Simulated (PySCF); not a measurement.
## Electronic structure of C₄H₄BN₃O (SMILES N#CC1=CB(N)NC1=O) in real space

Input file:

```
{"job": {"kind": "nmr", "xc": "PBE0", "basis": "pcSseg-1"}, "charge": 0, "multiplicity": 1}
N     -3.644625    -1.266537    -0.302819
C     -2.584319    -0.840655    -0.200136
C     -1.274576    -0.348854    -0.081098
C     -0.131427    -1.023428    -0.298181
B      1.044028    -0.017565    -0.024383
N      2.410618    -0.203870    -0.102814
N      0.380023     1.201451     0.344131
C     -0.984630     1.076225     0.328401
O     -1.779033     1.943030     0.591608
H     -0.117302    -2.057931    -0.601687
H      2.832150    -1.075986    -0.368765
H      3.082677     0.516366     0.098722
H      0.762028     2.098239     0.599293
```

Run with:

```sh
OMP_NUM_THREADS=1 python probes_run.py task.json out
```

Geometry: GFN2-xTB.

The calculation used PBE0/pcSseg-1, SCF density, gas phase, non-relativistic (PySCF 2.14.0).

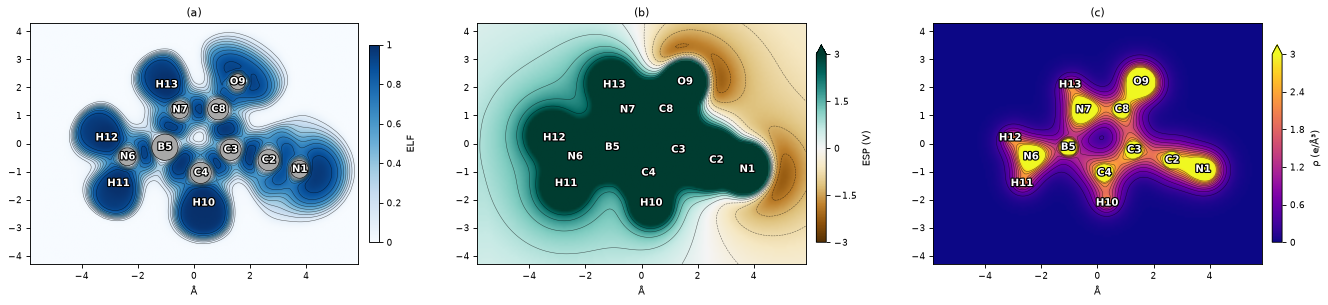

Figure 1. (a) ELF; (b) electrostatic potential; (c) electron density on the molecular plane. Grey discs cover the atomic cores in the ELF map.

> What do the fields say about this system?

The section cuts through N, C, B, O and H sites.
C–N (1.15 Å): ρ is about 3.5 e/Å³ halfway; the ELF peaks at about 0.90 between the atoms: a short, multiple covalent bond.
C–O (1.20 Å): ρ at the midpoint is about 3.3 e/Å³; the ELF peaks at about 0.85 between the atoms: a short, multiple covalent bond.
C–C (1.34 Å): ρ is about 2.2 e/Å³ halfway; the ELF peaks at about 0.90 between the atoms: a short, multiple covalent bond.
B–N (1.38 Å): ρ at the midpoint is about 2 e/Å³; the ELF peaks at about 0.95 between the atoms: a short, strongly polar bond.
C–B (1.57 Å): ρ at the midpoint is about 1.4 e/Å³; the ELF peaks at about 1 between the atoms; localised, covalent bonding.
The ELF also peaks beside N1 and O9, away from the bonds: lone-pair regions.
In this plane, outside the dense part of the molecule, the potential is most negative (−2.2 V) near N1.

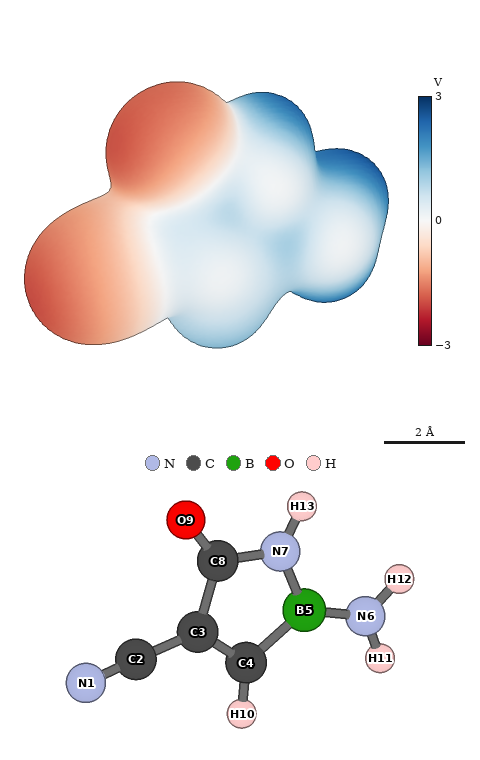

Figure 2. The molecular electrostatic potential painted on the density surface at 0.002 e/bohr³, seen at a tilt; the colour scale runs from red (negative) to blue (positive). The bare structure is drawn below in the same view.

> Where is the surface potential most negative and most positive?

The most negative region (about −1.9 V, or −44 kcal/mol for a unit charge) lies over N1 and O9, the most positive (about +2.6 V, or +60 kcal/mol for a unit charge) over H11 and H12.

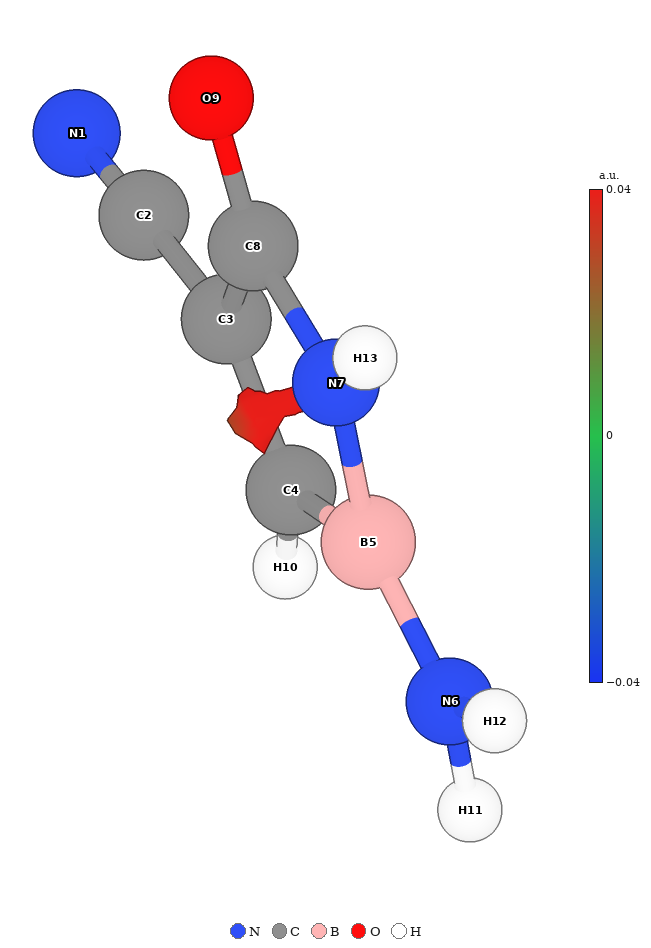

Figure 3. Non-covalent interaction (NCI) plot: the surface where the reduced density gradient is 0.5, for densities under 0.05 a.u., coloured by sign(λ₂)ρ; seen at an oblique angle.

> What holds or crowds the atoms apart from the covalent bonds?

Inside the ring or cage of C3, C4, B5, N7 and C8: steric crowding (red).

Run time: the PBE0/pcSseg-1 NMR shielding run behind this (13 atoms in its input) took 50 s (wall time) on one thread of Arm Neoverse N1, with a peak memory of 0.76 GiB. The host was shared, so the time is rough.
